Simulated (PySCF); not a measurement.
Consider C5H10OSSi (SMILES C=C[SiH2]S[C@H](C)C=O).

```yaml
atoms:
  - { symbol: C, position_ang: [-2.4323, -0.1592, 0.9501] }
  - { symbol: C, position_ang: [-2.2170, -0.5500, -0.2985] }
  - { symbol: Si, position_ang: [-0.8633, -1.7523, -0.8046] }
  - { symbol: S, position_ang: [0.8267, -0.5691, -1.5062] }
  - { symbol: C, position_ang: [0.9723, 0.6719, -0.1440] }
  - { symbol: C, position_ang: [1.8996, 1.7968, -0.5499] }
  - { symbol: C, position_ang: [1.5047, -0.2419, 0.9061] }
  - { symbol: O, position_ang: [0.8264, -0.8370, 1.7050] }
  - { symbol: H, position_ang: [-3.2048, 0.5503, 1.2079] }
  - { symbol: H, position_ang: [-1.8395, -0.5330, 1.7693] }
  - { symbol: H, position_ang: [-2.8356, -0.1376, -1.0889] }
  - { symbol: H, position_ang: [-0.3913, -2.6002, 0.2784] }
  - { symbol: H, position_ang: [-1.2000, -2.4775, -2.0221] }
  - { symbol: H, position_ang: [-0.0329, 1.0250, 0.0948] }
  - { symbol: H, position_ang: [1.9999, 2.5075, 0.2685] }
  - { symbol: H, position_ang: [1.5012, 2.3127, -1.4198] }
  - { symbol: H, position_ang: [2.8816, 1.4037, -0.8031] }
  - { symbol: H, position_ang: [2.5956, -0.4040, 0.8387] }
```

Geometry: GFN2-xTB.

Level of theory: PBE0/pcSseg-1, SCF density, gas phase, non-relativistic (PySCF).

Predict the electron density and electron localisation function between the atoms.

C–O (1.21 Å): the density is about 3.3 e/Å³ at the midpoint; the ELF peaks at about 0.85 between the atoms (a short, multiple covalent bond).
C–H (1.08 Å): ρ at the midpoint is about 2.1 e/Å³; the ELF climbs to about 1 towards the hydrogen, as it does in any bond to H (a covalent bond by its length).

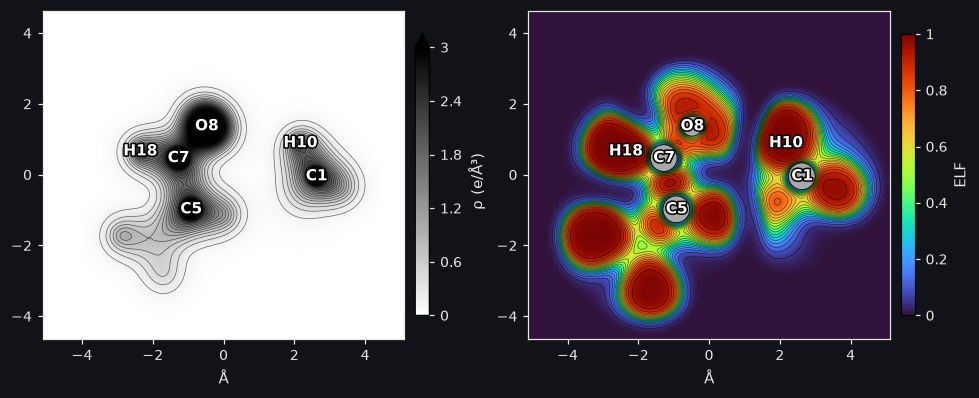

Computed electron density and electron localisation function on the plane of atoms C5, C7 and O8, in this order. Grey discs cover the atomic cores in the ELF map. 

Cost: the PBE0/pcSseg-1 NMR shielding run behind this (18 atoms in its input) took 74 s (wall time) on one thread of Arm Neoverse N1, with a peak memory of 0.9 GiB. The host was shared with other jobs, which can slow a run.
